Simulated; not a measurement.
# Infrared and Raman lines of ZrSeS

A single layer of ZrSeS with a hexagonal cell, 3.0 Å from its lowest to its highest nuclei, with a = 3.685 Å in the plane. The modes were computed with PBEsol by linear response. Each line is drawn with a width of 10 cm⁻¹, chosen for the plot; the lines are those of transverse modes.

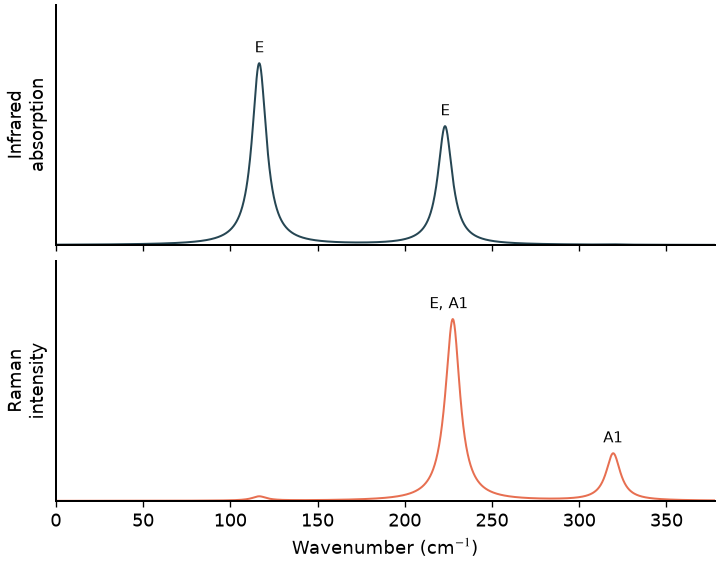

Of the 9 modes at the zone centre three are acoustic. The other 6 lie at four frequencies. The strongest infrared line is the E one at 116.6 cm⁻¹. In the Raman spectrum the A1 mode at 227.6 cm⁻¹ stands out. The crystal lacks a centre of inversion, which lets modes appear in both spectra: 117 and 223 cm⁻¹.

Cost of the run (DFPT phonons and Raman tensors, PBEsol, ZrSeS, 3 atoms, k-mesh 12×12×1, cutoff 420 eV): 5.6 min of wall time on 8 threads of Arm Neoverse V2, shared host.
